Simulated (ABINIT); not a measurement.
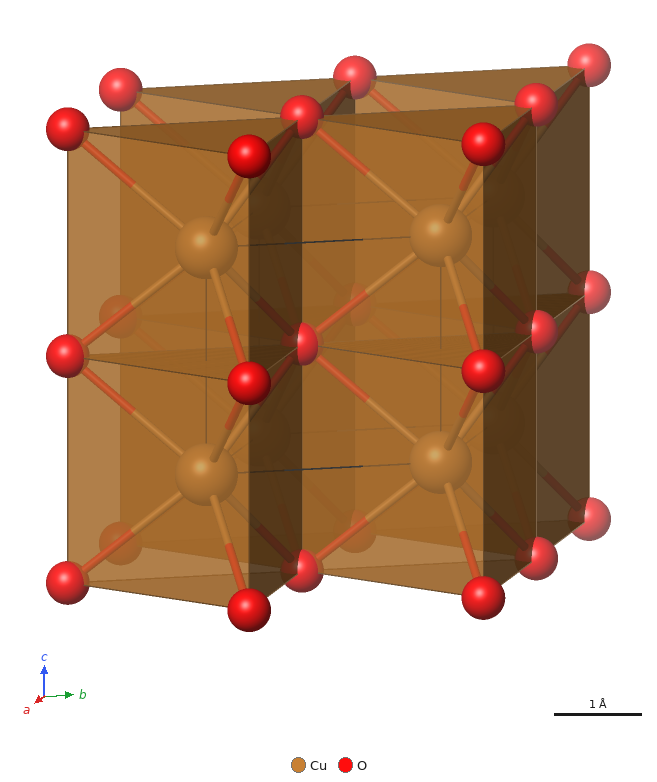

Fig. 1: The structure (polyhedral view of the cell of the calculation, seen slightly off an axis; polyhedra are completed across the faces of the cell). An atom can appear more than once, as a periodic image.

## Positron calculation, with input and output: CuO (part 1 of 2)

System: CuO (P-6m2, 2 atoms in the cell).
Method: Kohn-Sham DFT of a periodic cell, PBEsol, JTH PAW PBE v2.0, no spin polarisation (ABINIT 10.8.3).

The structure was built on a prototype by a generator; it need not be a known phase.

The input
```
# Datasets
ndtset 2

# Pseudopotentials
pp_dirpath "./"
pseudos "Cu.GGA_PBE-JTH.xml, O.GGA_PBE-JTH.xml"

# Structure
structure "poscar:POSCAR"
natom 2
chkprim 0
chksymtnons 0
tolsym 1.0e-6

# Plane-wave basis
ecut 26.0
pawecutdg 48.0
ecutsm 0.5

# Exchange and correlation
ixc -116133

# SCF cycle
nstep 80
diemac 5.0
diemix 0.1

# Output
iomode 3
prteig 0
prtebands 0
prtwf 0

# Dataset 1: electrons
kptopt1 1
ngkpt1 8 8 7
nshiftk1 1
shiftk1 0.0 0.0 0.0
nband1 17
occopt1 3
tsmear1 0.05 eV
tolvrs1 1.0e-10
prtden1 1

# Dataset 2: positron in the electrons' density
positron2 1
ixcpositron2 11
getden2 1
kptopt2 0
nkpt2 1
kpt2 0.0 0.0 0.0
nband2 1
occopt2 2
occ2 1.0
posocc2 1.0
toldfe2 1.0e-7
nline2 10
nnsclo2 2
optforces2 0
optstress2 0
prtden2 0
```

File POSCAR
```
CuO
1.0
    2.8335234000      0.0000000000      0.0000000000
   -1.4167617000      2.4539032500      0.0000000000
    0.0000000000      0.0000000000      2.6526918500
Cu O
1 1
Direct
    0.0000000000      0.0000000000      0.0000000000  Cu
    0.6666666700      0.3333333300      0.5000000000  O
```

Machine: 1 thread of Intel Xeon (Granite Rapids), 64 GiB of memory available, shared host.

Command:
```bash
abinit run.abi > log 2>&1
```

Log
```
.Version 10.8.3 of ABINIT
 DATASET    1 : space group P-6 m 2 (#187); Bravais hP (primitive hexag.)
================================================================================
 Values of the parameters that define the memory need for DATASET  1.
     intxc =       0    ionmov =       0      iscf =      17    lmnmax =      18
     lnmax =       6     mgfft =      27  mpssoang =       3    mqgrid =    3001
     natom =       2  nloc_mem =       2    nspden =       1   nspinor =       1
    nsppol =       1      nsym =      12    n1xccc =       1    ntypat =       2
    occopt =       3   xclevel =       2
       mpw =         806          nfft =       17496          nkpt =          40
 PAW method is used; the additional fine FFT grid is defined by:
   mgfftf=        36    nfftf =     41472
================================================================================
================================================================================

 DATASET    2 : space group P-6 m 2 (#187); Bravais hP (primitive hexag.)
================================================================================
 Values of the parameters that define the memory need for DATASET  2.
     intxc =       0    ionmov =       0      iscf =      17    lmnmax =      18
     lnmax =       6     mgfft =      27  mpssoang =       3    mqgrid =    3001
     natom =       2  nloc_mem =       2    nspden =       1   nspinor =       1
    nsppol =       1      nsym =      12    n1xccc =       1    ntypat =       2
    occopt =       2   xclevel =       2
       mpw =         384          nfft =       17496          nkpt =           1
 PAW method is used; the additional fine FFT grid is defined by:
   mgfftf=        36    nfftf =     41472
================================================================================
================================================================================

--------------------------------------------------------------------------------
------------- Echo of variables that govern the present computation ------------
--------------------------------------------------------------------------------
 -outvars: echo values of preprocessed input variables --------
            acell      1.0000000000E+00  1.0000000000E+00  1.0000000000E+00 Bohr
              amu      6.35460000E+01  1.59994000E+01
          chkprim           0
      chksymtnons           0
           diemac      5.00000000E+00
           diemix      1.00000000E-01
             ecut      2.60000000E+01 Hartree
           ecutsm      5.00000000E-01 Hartree
           getden1          0
           getden2          1
              ixc     -116133
      ixcpositron1          1
      ixcpositron2         11
           jdtset        1    2
           kptopt1          1
           kptopt2          0
         kptrlatt        8    0    0      0    8    0      0    0    7
          kptrlen1     3.50900277E+01
          kptrlen2     3.00000000E+01
            natom           2
            nband1         17
            nband2          1
           ndtset           2
            ngfft          27      27      24
          ngfftdg          36      36      32
             nkpt1         40
             nkpt2          1
            nline1          4
            nline2         10
           nnsclo1          0
           nnsclo2          2
            nstep          80
             nsym          12
           ntypat           2
           occopt1          3
           occopt2          2
        optforces1          2
        optforces2          0
        optstress1          1
        optstress2          0
        pawecutdg      4.80000000E+01 Hartree
         positron1          0
         positron2          1
           prtden1          1
           prtden2          0
        prtebands           0
           prteig           0
            prtwf           0
            rprim      5.3545831974E+00  0.0000000000E+00  0.0000000000E+00
                      -2.6772915987E+00  4.6372050820E+00  0.0000000000E+00
                       0.0000000000E+00  0.0000000000E+00  5.0128610929E+00
           shiftk1     0.00000000E+00  0.00000000E+00  0.00000000E+00
           shiftk2     5.00000000E-01  5.00000000E-01  5.00000000E-01
          spgroup         187
           toldfe1     0.00000000E+00 Hartree
           toldfe2     1.00000000E-07 Hartree
           tolsym      1.00000000E-06
           tolvrs1     1.00000000E-10
           tolvrs2     0.00000000E+00
           tsmear1     1.83746611E-03 Hartree
           tsmear2     1.00000000E-02 Hartree
            typat      1  2
           useylm           1
           xangst      0.0000000000E+00  0.0000000000E+00  0.0000000000E+00
                       1.4167617000E+00  8.1796775000E-01  1.3263459250E+00
            xcart      0.0000000000E+00  0.0000000000E+00  0.0000000000E+00
                       2.6772915987E+00  1.5457350273E+00  2.5064305465E+00
             xred      0.0000000000E+00  0.0000000000E+00  0.0000000000E+00
                       6.6666666667E-01  3.3333333333E-01  5.0000000000E-01
            znucl       29.00000    8.00000

================================================================================

 chkinp: Checking input parameters for consistency, jdtset=   1.

 chkinp: Checking input parameters for consistency, jdtset=   2.

================================================================================
== DATASET  1 ==================================================================

--- !DatasetInfo
iteration_state: {dtset: 1, }
dimensions: {natom: 2, nkpt: 40, mband: 17, nsppol: 1, nspinor: 1, nspden: 1, mpw: 806, }
cutoff_energies: {ecut:  26.0, pawecutdg:  48.0, }
electrons: {nelect:   2.50000000E+01, charge:   0.00000000E+00, occopt:   3.00000000E+00, tsmear:   1.83746611E-03, }
meta: {optdriver: 0, ionmov: 0, optcell: 0, iscf: 17, paral_kgb: 0, }
...

 Real(R)+Recip(G) space primitive vectors, cartesian coordinates (Bohr,Bohr^-1):
 R(1)=  5.3545832  0.0000000  0.0000000  G(1)=  0.1867559  0.1078236  0.0000000
 R(2)= -2.6772916  4.6372051  0.0000000  G(2)=  0.0000000  0.2156471  0.0000000
 R(3)=  0.0000000  0.0000000  5.0128611  G(3)=  0.0000000  0.0000000  0.1994869
 Unit cell volume ucvol=  1.2447085E+02 bohr^3
 Angles (23,13,12)=  9.00000000E+01  9.00000000E+01  1.20000000E+02 degrees

 Coarse grid specifications (used for wave-functions):

 getcut: wavevector=  0.0000  0.0000  0.0000  ngfft=  27  27  24
         ecut(hartree)=     26.000   => boxcut(ratio)=   2.08581

 Fine grid specifications (used for densities):

 getcut: wavevector=  0.0000  0.0000  0.0000  ngfft=  36  36  32
         ecut(hartree)=     48.000   => boxcut(ratio)=   2.04681

--- Pseudopotential description ------------------------------------------------
- pspini: atom type   1  psp file is ./Cu.GGA_PBE-JTH.xml
 Pseudopotential format is: paw10
 basis_size (lnmax)=  6 (lmn_size= 18), orbitals=   0   0   1   1   2   2
 Spheres core radius: rc_sph= 2.00090475
 Shapefunction is SIN type: shapef(r)=[sin(pi*r/rshp)/(pi*r/rshp)]**2
 Radius for shape functions =  1.80603571
 Compensation charge density is not taken into account in XC energy/potential

- pspini: atom type   2  psp file is ./O.GGA_PBE-JTH.xml
 Pseudopotential format is: paw10
 basis_size (lnmax)=  4 (lmn_size=  8), orbitals=   0   0   1   1
 Spheres core radius: rc_sph= 1.41465230
 Shapefunction is SIN type: shapef(r)=[sin(pi*r/rshp)/(pi*r/rshp)]**2
 Radius for shape functions =  1.20231231
 Compensation charge density is not taken into account in XC energy/potential

   1.04508689E+03                                ecore*ucvol(ha*bohr**3)
--------------------------------------------------------------------------------

================================================================================

--- !BeginCycle
iteration_state: {dtset: 1, }
solver: {iscf: 17, nstep: 80, nline: 4, wfoptalg: 10, }
tolerances: {tolvrs: 1.00E-10, }
...

     iter   Etot(hartree)      deltaE(h)  residm     nres2
 ETOT  1  -209.46780076331    -2.095E+02 4.810E+01 1.405E+01
 ETOT  2  -213.98584215646    -4.518E+00 1.736E-01 5.052E+01
 ETOT  3  -213.97963217908     6.210E-03 1.133E-01 4.581E+01
 ETOT  4  -213.89967684524     7.996E-02 2.807E-02 6.888E+00
 ETOT  5  -213.89211169655     7.565E-03 2.644E-02 4.184E+00
 ETOT  6  -213.89061165496     1.500E-03 7.487E-03 9.600E-01
 ETOT  7  -213.89197116923    -1.360E-03 3.590E-03 2.149E+00
 ETOT  8  -213.88979699495     2.174E-03 8.931E-04 1.111E-01
 ETOT  9  -213.88965796145     1.390E-04 1.413E-03 4.240E-02
 ETOT 10  -213.88961665671     4.130E-05 9.355E-04 2.514E-02
[... 58 further cycles ...]
 ETOT 69  -213.88959822058    -7.930E-12 5.760E-09 6.241E-10
 ETOT 70  -213.88959822058    -5.798E-12 6.017E-09 5.019E-10
 ETOT 71  -213.88959822059    -5.002E-12 4.314E-09 4.086E-10
 ETOT 72  -213.88959822059    -4.121E-12 4.508E-09 3.320E-10
 ETOT 73  -213.88959822060    -3.581E-12 3.232E-09 2.688E-10
 ETOT 74  -213.88959822060    -2.558E-12 3.376E-09 2.177E-10
 ETOT 75  -213.88959822060    -2.359E-12 2.421E-09 1.739E-10
 ETOT 76  -213.88959822060    -2.359E-12 2.529E-09 1.410E-10
 ETOT 77  -213.88959822060    -1.393E-12 1.813E-09 1.142E-10
 ETOT 78  -213.88959822061    -1.194E-12 1.894E-09 9.239E-11

 At SCF step   78       nres2   =  9.24E-11 < tolvrs=  1.00E-10 =>converged.

 Cartesian components of stress tensor (hartree/bohr^3)
  sigma(1 1)= -5.97698364E-06  sigma(3 2)=  0.00000000E+00
  sigma(2 2)= -5.97716958E-06  sigma(3 1)=  0.00000000E+00
  sigma(3 3)= -1.04941895E-05  sigma(2 1)=  0.00000000E+00

--- !ResultsGS
iteration_state: {dtset: 1, }
comment   : Summary of ground state results
lattice_vectors:
- [  5.3545832,   0.0000000,   0.0000000, ]
- [ -2.6772916,   4.6372051,   0.0000000, ]
- [  0.0000000,   0.0000000,   5.0128611, ]
lattice_lengths: [   5.35458,    5.35458,    5.01286, ]
lattice_angles: [ 90.000,  90.000, 120.000, ] # degrees, (23, 13, 12)
lattice_volume:   1.2447085E+02
convergence: {deltae: -1.194E-12, res2:  9.239E-11, residm:  1.894E-09, diffor: null, }
etotal    :  -2.13889598E+02
entropy   :   0.00000000E+00
fermie    :   2.27634114E-01
cartesian_stress_tensor: # hartree/bohr^3
- [ -5.97698364E-06,   0.00000000E+00,   0.00000000E+00, ]
- [  0.00000000E+00,  -5.97716958E-06,   0.00000000E+00, ]
- [  0.00000000E+00,   0.00000000E+00,  -1.04941895E-05, ]
pressure_GPa:   2.2015E-01
xred      :
- [  0.0000E+00,   0.0000E+00,   0.0000E+00, Cu]
- [  6.6667E-01,   3.3333E-01,   5.0000E-01,  O]
cartesian_forces: # hartree/bohr
- [ -2.57468099E-26,  -1.48649276E-26,  -0.00000000E+00, ]
- [  2.57468099E-26,   1.48649276E-26,  -0.00000000E+00, ]
force_length_stats: {min:   2.97298552E-26, max:   2.97298552E-26, mean:   2.97298552E-26, }
...

 Integrated electronic density in atomic spheres:
```
